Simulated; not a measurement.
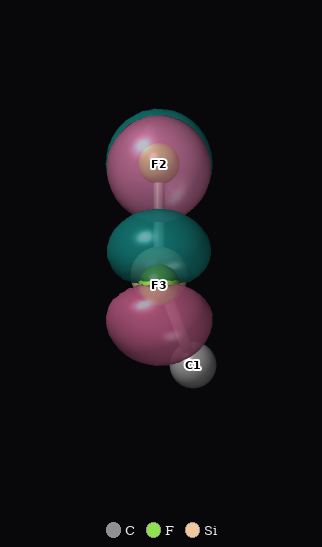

The picture shows: CF2Si (triplet). The HOMO−1 (β) at ±0.15 Å⁻³ᐟ² (teal and pink are the two phases), seen at an oblique angle.

Geometry: B3LYP-D3(BJ)/def2-SVP.

These are results of isolated molecule in a Gaussian basis; Kohn-Sham density functional theory, functional PBE0, not measurements.

> Where does this orbital lie, and at what energy?

It lies mainly on F2 (about 45 %) and F3 (about 45 %); largely a combination of lone pairs on F2 and F3. Its energy is −12.97 eV.

The run behind this (4 atoms in its input) took 7.8 s of wall time on one thread of Intel Xeon Platinum 8488C (Sapphire Rapids). The host was shared, and the program was a development build.
